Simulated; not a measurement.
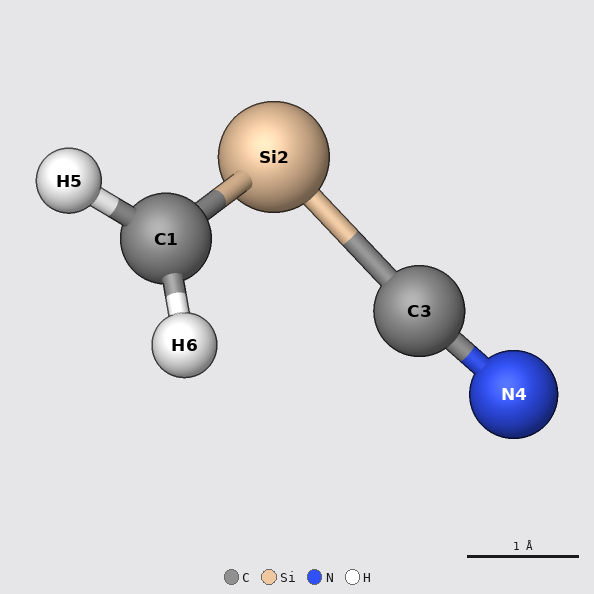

The atoms are numbered. State: charge −1, singlet. Computed geometry: PBE0-D4/def2-TZVPD optimisation. No frequency run is at hand to confirm it as a minimum.

> How are the neighbours of atom 2 arranged?

Si2 has 2 neighbours (C1 at 1.75, C3 at 1.93 Å); the arrangement is bent.

> What is the geometry at C3?

C3 has 2 neighbours (Si2 at 1.93, N4 at 1.16 Å); the arrangement is linear.

> How are the neighbours of atom 1 arranged?

C1 has 3 neighbours (Si2 at 1.75, H5 at 1.09, H6 at 1.09 Å); the arrangement is trigonal planar.

Timing: the PBE0-D4/def2-TZVPD run behind this (6 atoms in its input) took 18 s of wall time on 2 threads of Intel Xeon 6975P-C. The host was shared, so the time is rough. The program was a development build.
